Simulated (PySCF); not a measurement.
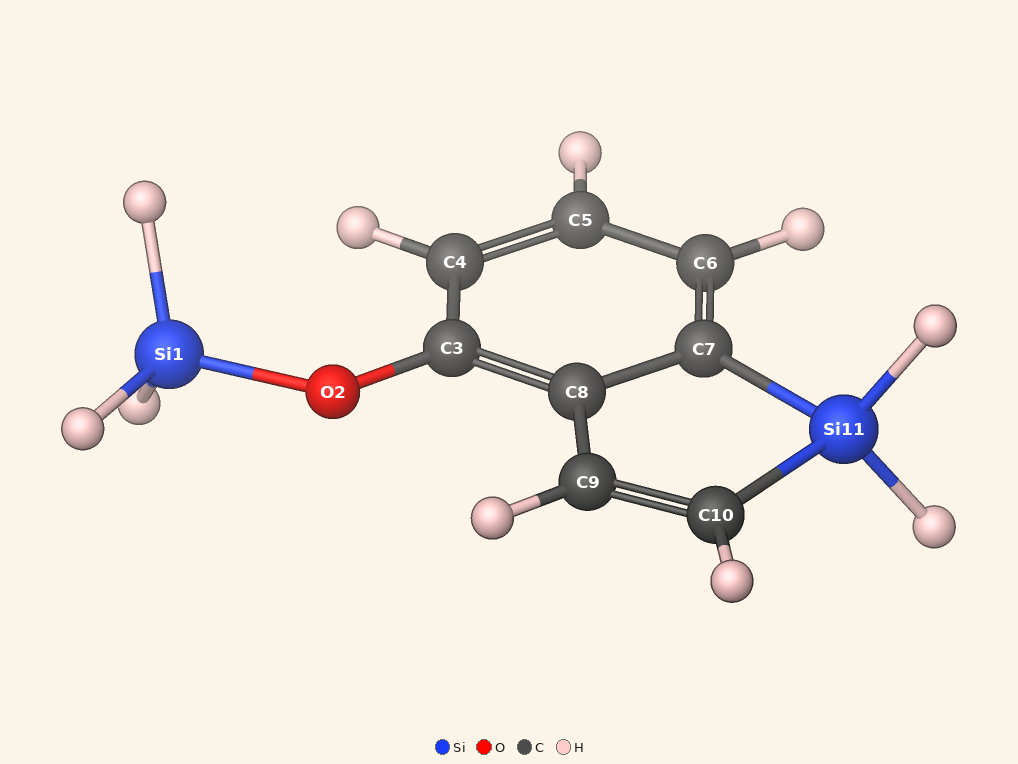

Distant atoms are faded towards the background colour. The geometry was computed by an optimisation with PBE0-D3(BJ)/def2-SVP. No frequency run is at hand to confirm it as a minimum.

How is the 6-membered ring C3–C4–C5–C6–C7–C8 puckered?

Answer. It is planar. The Cremer–Pople amplitude Q is 0.00 Å.

Give the torsion angles round the ring, beginning with the bond from its second to its third atom.

Answer. 0°, 0°, 0°, 0°, 0°, 0°.

The PBE0-D3(BJ)/def2-SVP geometry optimisation behind this (21 atoms in its input) took 4 min of wall time on one thread of Arm Neoverse V1, with a peak memory of 1.1 GiB. The host was shared with other jobs, which can slow a run.
